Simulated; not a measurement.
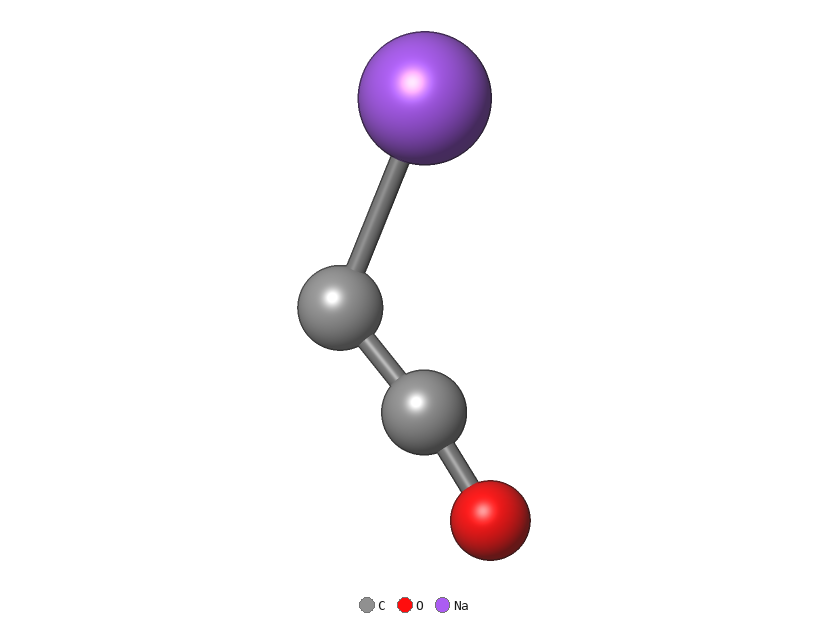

(Drawn from a calculation with the program.)

Ball-and-stick drawing of a structure. Every bond is drawn as one stick, whatever its order.

Charge −1, singlet.

Description:

It has 4 atoms: 2 carbon, 1 sodium and 1 oxygen (C2NaO(-)). The point group is Cs. All atoms lie on one plane. Coordination: 1 C bent; 1 C linear.

The run behind this (4 atoms in its input) needed 25 s of wall time on 2 threads of Arm Neoverse V1. The host was shared with other jobs. The program was a development build.
